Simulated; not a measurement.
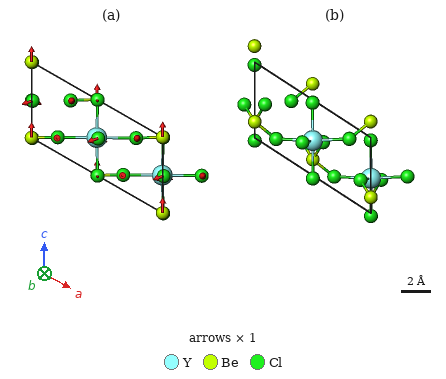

The structure of a crystal of YBeCl5 (built on the AlCrF5-71 type type) before (left) and after (right) a relaxation, at one scale. The red arrows give the displacements (the part carried along by the change of the cell is left out), at their true length.

Style: ball-and-stick. Shown: the larger cell on standard axes (2 times the calculation's cell), along the b axis.

Case: shaken.

Method: DFT, PBEsol, plane waves, PAW. Settings: plane-wave cutoff 420 eV; k-point mesh 4 × 4 × 4; occupations fermi dirac; smearing width 0.05 eV; no spin polarisation; cell and atoms relaxed; force threshold 0.01 eV/Å; at most 120 steps.

Describe what moved and what it gained.

The Be atom moves most relative to the cell: 1.09 Å along +c. By element the largest moves are Be 1.09 Å, Cl 0.82 Å, Y 0.20 Å. The volume changes by −16.9 %, with a 10.446 → 9.574 Å (−8.4 %), b 8.516 → 8.015 Å (−5.9 %), c 5.243 → 5.232 Å (−0.2 %), α 90.2° → 90.0°, β 119.9° → 123.1°. Some distances before and after: Be–Cl 3.094 → 2.028 Å, Be–Cl 3.026 → 2.028 Å, Be–Cl 1.814 → 2.028 Å, Cl–Y 2.724 → 2.634 Å. New near contacts form, among them: Be–Cl (3.03 → 2.03 Å), Be–Cl (3.09 → 2.03 Å). Among the angles between lasting bonds that change: Cl–Be–Cl 178.6° → 108.0°, Y–Cl–Be 178.4° → 129.0°, Y–Cl–Be 176.9° → 129.0°. The space group (tolerance 0.01 Å) goes from P1 (No. 1) to I-4 (No. 82). The energy falls by 1.869 eV per cell of the calculation in 15 accepted moves (17 points after the start). Largest force component: 0.71 eV/Å at the start, 0.0057 eV/Å at the end. Pressure: −0.50 GPa at the start and −0.01 GPa at the end. The line search rejected the trial step at point 15 of the run, counted from 0. The SCF was repeated once at an unchanged geometry on a basis and grid sized afresh for the cell, which shifted the energy by 0.4 meV per cell of the calculation at most.

Run time: the PBEsol relaxation behind this (7 atoms in its input) took 67 s of wall time on 4 threads of Arm Neoverse V2, with a peak memory of 0.58 GiB. Launch command: `dft run input.yaml --threads 4 --pin off --max-ram 4608MiB --backend cpu --events-out ev --progress --plain --runs-dir out`. The host was shared, so the time is rough. The program was a development build.
